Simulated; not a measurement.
# Mg_i in MgS: formation energy and charge states

A Mg interstitial, placed in a void with 4 neighbours (Mg_i) in MgS (F4̄3m), in a supercell of 54 atoms, by r²SCAN. Zero on the horizontal axis is the valence edge.

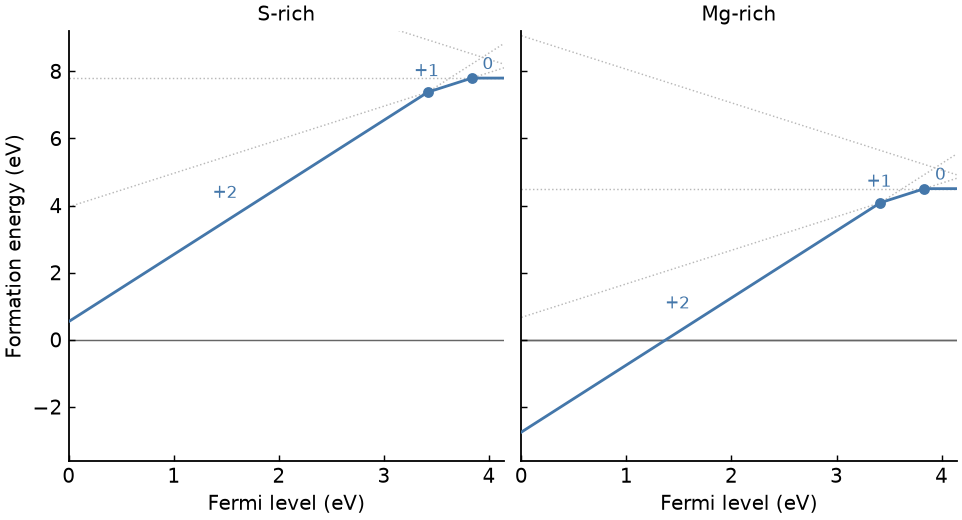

From the valence edge to the conduction edge the lowest charge state goes +2 → +1 → 0. The transition levels are ε(+2/+1) = 3.42 eV and ε(+1/0) = 3.84 eV, counted from the valence edge. Going from S-rich to Mg-rich conditions lowers all formation energies by 3.29 eV and leaves the transition levels where they are. Dotted lines continue the other charge states. Under Mg-rich conditions the energy falls below zero for some positions of the Fermi level, where the crystal would take up the defect by itself. Each limit is set by that element alone; where another compound of these elements is stable, the true range is narrower. Charge states from +2 to −1 were run. Only this site was run; in some charge states another one may be lower. Charged states carry corrections for the periodic images and the potential's zero, of up to 1.44 eV. The gap is 4.14 eV in r²SCAN, as a rule still less than the measured one. The host's structure is taken as given; whether MgS has it at room conditions isn't tested.

Values given without a source come from calculations.

Wall times in the study that this comes from, which may hold more runs than are used here, all on 4 threads of Arm Neoverse V1, shared host:

| run | level | formula | atoms | charge | k-mesh | cutoff | runs | wall time |
| --- | --- | --- | --- | --- | --- | --- | --- | --- |
| relaxation of atoms | r2SCAN, spin-polarised | Mg28S27 | 55 | -1 | 1×1×1 | 500 eV | 1 | 22 min |
| relaxation of atoms | r2SCAN | Mg28S27 | 55 | 0 | 1×1×1 | 500 eV | 1 | 7.2 min |
| relaxation of atoms | r2SCAN, spin-polarised | Mg28S27 | 55 | +1 | 1×1×1 | 500 eV | 1 | 11 min |
| relaxation of atoms | r2SCAN | Mg28S27 | 55 | +2 | 1×1×1 | 500 eV | 1 | 2.3 min |
| relaxation of atoms and bands | r2SCAN | MgS | 2 | 0 | 3×3×3 | 500 eV | 1 | 3.9 s |
| SCF and fields at the nuclei, from a saved state | r2SCAN, spin-polarised | Mg28S27 | 55 | -1 | 2×2×2 | 500 eV | 1 | 6.5 min |
| SCF, from a saved state | r2SCAN | Mg28S27 | 55 | 0 | 2×2×2 | 500 eV | 4 | 2.4 to 2.9 min each |
| SCF and fields at the nuclei, from a saved state | r2SCAN, spin-polarised | Mg28S27 | 55 | +1 | 2×2×2 | 500 eV | 1 | 7.5 min |
| SCF, from a saved state | r2SCAN | Mg28S27 | 55 | +2 | 2×2×2 | 500 eV | 1 | 2.8 min |
| SCF and bands | r2SCAN | MgS | 2 | 0 | 6×6×6 | 500 eV | 1 | 3.9 s |
| place-levels (post-processing) | r2SCAN | Mg28S27 | 55 | 0 | – | – | 1 | 0.47 s |

Each time is that of one step. Some steps read the files of earlier runs, which need not all be listed here.
